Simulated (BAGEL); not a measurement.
# CH3OS (SMILES [O]CS): CASCI(10 orbitals)/def2-SV(P) (density fitting with tzvpp-jkfit, Cartesian functions, 5 roots)

Aim: the vertical doublet–quartet gap of CH3OS at CASCI(10 orbitals)/def2-SV(P) (density fitting with tzvpp-jkfit, Cartesian functions, 5 roots), from 2 runs. 

Program for the calculation: BAGEL 1.2.2.

## 1. Starting point

CH3OS: 6 atoms, total charge 0, spin state doublet. SMILES: `[O]CS`. Geometry: relaxed at GFN2-xTB. This is one conformer, not always the lowest.

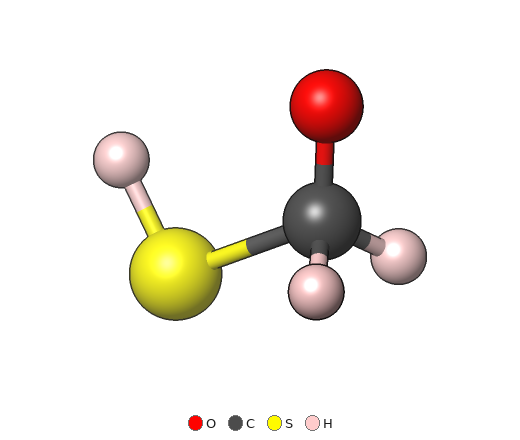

Viewed from a chosen angle; oxygen red, carbon dark grey, sulfur yellow, hydrogen pink.

## 2. A single-point energy at CASCI(10 orbitals)/def2-SV(P) (density fitting with tzvpp-jkfit, Cartesian functions, 5 roots)

input.json reads:

```json
{ "bagel": [

{
  "title": "molecule",
  "basis": "def2-sv_p_.json",
  "df_basis": "tzvpp-jkfit",
  "angstrom": "true",
  "cartesian": "true",
  "finite_nucleus": "true",
  "geometry": [
    { "atom": "O", "xyz": [       0.748080,       0.134510,      -1.200400 ] },
    { "atom": "C", "xyz": [       0.055100,      -0.435820,      -0.327570 ] },
    { "atom": "S", "xyz": [      -0.493620,       0.642700,       1.183040 ] },
    { "atom": "H", "xyz": [       0.529070,      -1.279790,       0.222880 ] },
    { "atom": "H", "xyz": [      -0.942020,      -0.818230,      -0.644280 ] },
    { "atom": "H", "xyz": [       0.103390,       1.756620,       0.766330 ] }
  ]
},

{ "title": "hf", "charge": 1 },

{ "title": "fci", "nstate": 5, "ncore": 14, "nspin": 1, "norb": 10, "dipoles": "true" }

]}
```

The basis set def2-SV(P) is read from a file made from the Basis Set Exchange's data (not shown).

Launch:

```
$ BAGEL_NUM_THREADS=1 BAGEL input.json > input.out
```

What it wrote:

```text
* using 1 threads per process

  ===============================================================
  ===============================================================

  Cartesian basis functions are used
  *** Geometry ***

  { "atom" : "O", "xyz" : [      1.413666,      0.254187,     -2.268427 ] },
  { "atom" : "C", "xyz" : [      0.104124,     -0.823580,     -0.619018 ] },
  { "atom" : "S", "xyz" : [     -0.932807,      1.214527,      2.235622 ] },
  { "atom" : "H", "xyz" : [      0.999797,     -2.418453,      0.421182 ] },
  { "atom" : "H", "xyz" : [     -1.780160,     -1.546231,     -1.217513 ] },
  { "atom" : "H", "xyz" : [      0.195379,      3.319531,      1.448154 ] },

  Number of auxiliary basis functions:      397

  Since a DF basis is specified, we compute 2- and 3-index integrals:
    o Being stored without compression. Storage requirement is 0.010 GB

[... 20 lines left out ...]
    * Permanent dipole moment:
[... 52 lines left out ...]
     * ci vector, state   1, <S^2> = 0.7500
[... 19 lines left out ...]
     * ci vector, state   3, <S^2> = 0.7500
[... 20 lines left out ...]
    * Permanent dipole moment: state 0
[... 5 lines left out ...]
    * Permanent dipole moment: state 2
[... 5 lines left out ...]
    * Permanent dipole moment: state 4
[... 2 lines left out ...]
    * Permanent dipole moment: states 1 0
           (   -0.139622,     0.046325,    -0.085486) a.u.

    * Permanent dipole moment: states 2 0
           (   -0.162617,    -0.010252,     0.265305) a.u.

    * Permanent dipole moment: states 2 1
           (   -0.101503,     0.037282,    -0.051603) a.u.

    * Permanent dipole moment: states 3 0
           (    0.051413,    -0.016148,     0.030812) a.u.

    * Permanent dipole moment: states 3 1
           (   -0.011703,    -0.013477,     0.021426) a.u.

    * Permanent dipole moment: states 3 2
           (   -0.228729,     0.072276,    -0.137188) a.u.

    * Permanent dipole moment: states 4 0
           (    0.058783,    -0.018978,     0.035271) a.u.

    * Permanent dipole moment: states 4 1
           (    0.004308,    -0.010353,    -0.006805) a.u.

    * Permanent dipole moment: states 4 2
           (   -0.146826,     0.046385,    -0.088356) a.u.

    * Permanent dipole moment: states 4 3
           (    0.034565,     0.133086,     0.011795) a.u.

    * METHOD: FCI                                  1.03

  ===============================================================
```

It took 3.3 s on 1 thread of Intel Xeon Platinum 8488C (Sapphire Rapids), shared host; peak memory 0.08 GiB.

The roots found:

```csv
excited state,energy (eV)
1,2.515
2,2.677
3,5.426
4,5.980
```

## 3. The quartet

input.json reads:

```json
{ "bagel": [

{
  "title": "molecule",
  "basis": "def2-sv_p_.json",
  "df_basis": "tzvpp-jkfit",
  "angstrom": true,
  "cartesian": true,
  "finite_nucleus": true,
  "geometry": [
    { "atom": "O", "xyz": [    0.748080,    0.134510,   -1.200400 ] },
    { "atom": "C", "xyz": [    0.055100,   -0.435820,   -0.327570 ] },
    { "atom": "S", "xyz": [   -0.493620,    0.642700,    1.183040 ] },
    { "atom": "H", "xyz": [    0.529070,   -1.279790,    0.222880 ] },
    { "atom": "H", "xyz": [   -0.942020,   -0.818230,   -0.644280 ] },
    { "atom": "H", "xyz": [    0.103390,    1.756620,    0.766330 ] }
  ]
},
{
  "title": "hf",
  "charge": 1
},
{
  "title": "fci",
  "nstate": 5,
  "ncore": 14,
  "nspin": 3,
  "norb": 10,
  "dipoles": true
}

]}
```

The basis set def2-SV(P) is read from a file made from the Basis Set Exchange's data (not shown).

Launch:

```
$ BAGEL_NUM_THREADS=1 BAGEL input.json > input.out
```

What it wrote:

```text
* using 1 threads per process

  ===============================================================
  ===============================================================

  Cartesian basis functions are used
  *** Geometry ***

  { "atom" : "O", "xyz" : [      1.413666,      0.254187,     -2.268427 ] },
  { "atom" : "C", "xyz" : [      0.104124,     -0.823580,     -0.619018 ] },
  { "atom" : "S", "xyz" : [     -0.932807,      1.214527,      2.235622 ] },
  { "atom" : "H", "xyz" : [      0.999797,     -2.418453,      0.421182 ] },
  { "atom" : "H", "xyz" : [     -1.780160,     -1.546231,     -1.217513 ] },
  { "atom" : "H", "xyz" : [      0.195379,      3.319531,      1.448154 ] },

  Number of auxiliary basis functions:      397

  Since a DF basis is specified, we compute 2- and 3-index integrals:
    o Being stored without compression. Storage requirement is 0.010 GB

[... 20 lines left out ...]
    * Permanent dipole moment:
[... 45 lines left out ...]
     * ci vector, state   1, <S^2> = 3.7500
[... 20 lines left out ...]
     * ci vector, state   3, <S^2> = 3.7500
[... 26 lines left out ...]
    * Permanent dipole moment: state 0
[... 5 lines left out ...]
    * Permanent dipole moment: state 2
[... 5 lines left out ...]
    * Permanent dipole moment: state 4
[... 2 lines left out ...]
    * Permanent dipole moment: states 1 0
           (   -0.281762,    -1.336580,    -0.235467) a.u.

    * Permanent dipole moment: states 2 0
           (    0.140317,    -0.034244,     0.084294) a.u.

    * Permanent dipole moment: states 2 1
           (    0.043282,    -0.017833,     0.038045) a.u.

    * Permanent dipole moment: states 3 0
           (   -0.079375,    -0.523804,    -0.143129) a.u.

    * Permanent dipole moment: states 3 1
           (   -0.159111,    -1.018146,    -0.273859) a.u.

    * Permanent dipole moment: states 3 2
           (    0.036830,    -0.004779,     0.023671) a.u.

    * Permanent dipole moment: states 4 0
           (   -0.089177,     0.030268,    -0.050237) a.u.

    * Permanent dipole moment: states 4 1
           (    0.130922,    -0.044102,     0.080969) a.u.

    * Permanent dipole moment: states 4 2
           (   -0.326956,    -0.388393,     0.344852) a.u.

    * Permanent dipole moment: states 4 3
           (    0.108978,    -0.032972,     0.063414) a.u.

    * METHOD: FCI                                  0.65

  ===============================================================
```

Run time: 2.6 s. Hardware: 1 thread of Intel Xeon Platinum 8488C (Sapphire Rapids), shared host; peak memory 0.08 GiB.

The roots found:

```
excited state  energy (eV)
            1        1.379
            2        1.451
            3        2.869
            4        3.091
```

## 4. Summary of results

Level: CASCI(10 orbitals)/def2-SV(P) (density fitting with tzvpp-jkfit, Cartesian functions, 5 roots), 14 inactive orbitals.

```
                                        quantity          value
        doublet: energy of the lowest of 5 roots  -511.68461 Eh
            doublet: dipole moment (lowest root)         1.51 D
               doublet: lowest excitation energy        2.52 eV
        quartet: energy of the lowest of 5 roots  -511.48777 Eh
            quartet: dipole moment (lowest root)         1.68 D
               quartet: lowest excitation energy        1.38 eV
vertical energy of the quartet above the doublet       5.356 eV
```

At this shape the quartet lies 5.36 eV (517 kJ/mol) above the doublet.
